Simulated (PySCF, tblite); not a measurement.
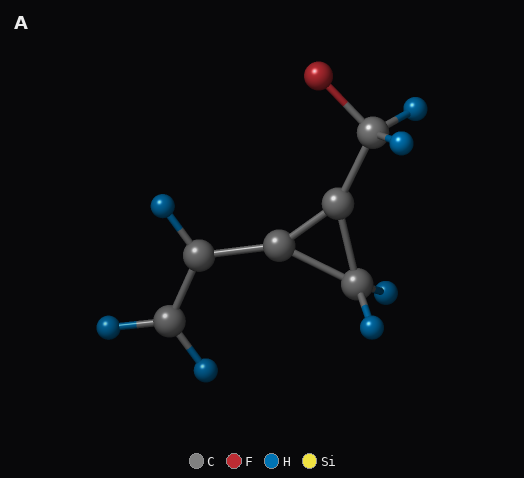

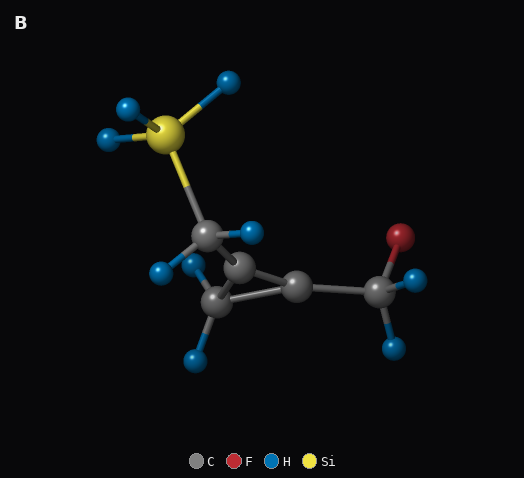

Two related species, optimised with GFN2-xTB; properties computed with PySCF 2.14.0. Both: charge 0, singlet.

**Identify both.**

A is C6H7F (C=CC1=C(CF)C1), B is C5H9FSi (FCC1=C(C[SiH3])C1).

Compare them. With PBE0/def2-SVPD: dipole moment (D), HOMO–LUMO gap (eV), HOMO energy (Kohn–Sham orbital) (eV), lowest vertical singlet excitation (eV), mean static polarisability (bohr³). With PBE0/pcSseg-1: shielding of F (ppm), Hirshfeld charge of F (e), IAO charge of F (e). With GFN2-xTB: mean F–C length (Å).

```csv
quantity,A,B
dipole moment (D),1.30,2.51
HOMO–LUMO gap (eV),5.43,6.56
HOMO energy (Kohn–Sham orbital) (eV),−6.57,−6.90
lowest vertical singlet excitation (eV),5.09,5.79
mean static polarisability (bohr³),78.0,88.8
shielding of F (ppm),423.4,419.4
Hirshfeld charge of F (e),−0.12,−0.13
IAO charge of F (e),−0.32,−0.33
mean F–C length (Å),1.376,1.385
```

Each is one conformer, and GFN2-xTB frequency runs at these geometries show minima.

The geometry is semi-empirical. Around Si such bond lengths and angles can be off by a tenth of an ångström or more and by several degrees, and values that hang on the shape move with them.

Wall time of the runs with 14 to 16 atoms in the input: PBE0/pcSseg-1 NMR shielding in PySCF (2 runs), 41 to 57 s each; TDDFT PBE0/def2-SVPD in PySCF (2 runs), 54 to 74 s each. They ran on one thread of Arm Neoverse N1. Each time covers all that its run computed. The hosts were shared with other jobs.
